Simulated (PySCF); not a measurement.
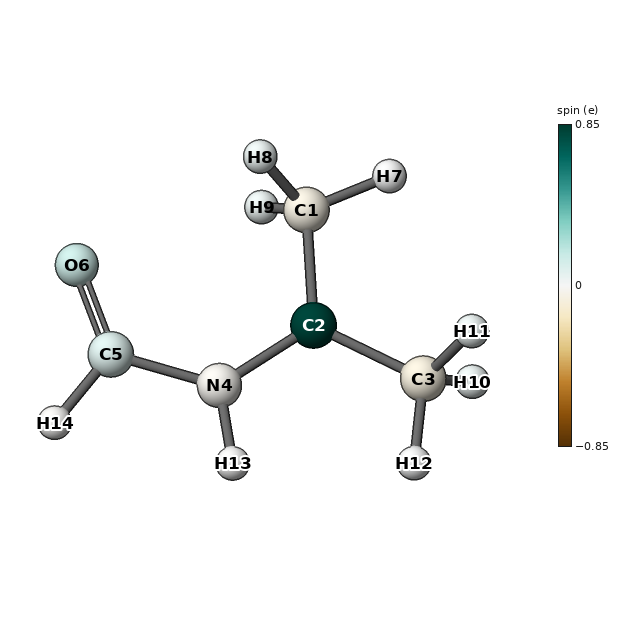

Atoms are coloured by their Mulliken spin populations. State: neutral, doublet. The computed structure is the end point of a GFN2-xTB optimisation. No frequency run is at hand to confirm it as a minimum. Properties computed with UKS B3LYP, pcH-1 on C H N O, non-relativistic (PySCF 2.14.0).

Q: Which atom carries the largest spin population?

A: C2 (0.80 e).

Q: Which atom has the lowest spin population?

A: C3 (−0.08 e); a negative value comes from spin polarisation.

Give the Mulliken spin populations atom by atom.

```json
{"atom": "C1", "value (e)": "−0.06"}
{"atom": "C2", "value (e)": "0.80"}
{"atom": "C3", "value (e)": "−0.08"}
{"atom": "N4", "value (e)": "−0.02"}
{"atom": "C5", "value (e)": "0.08"}
{"atom": "O6", "value (e)": "0.14"}
{"atom": "H7", "value (e)": "0.00"}
{"atom": "H8", "value (e)": "0.03"}
{"atom": "H9", "value (e)": "0.03"}
{"atom": "H10", "value (e)": "0.04"}
{"atom": "H11", "value (e)": "0.04"}
{"atom": "H12", "value (e)": "0.00"}
{"atom": "H13", "value (e)": "0.00"}
{"atom": "H14", "value (e)": "−0.01"}
```

Mulliken values depend strongly on the basis set.

Time and hardware: the PySCF run behind this (14 atoms in its input) needed 39 s on one thread of Arm Neoverse V2, with a peak memory of 0.89 GiB. The host was shared, so the time is rough.
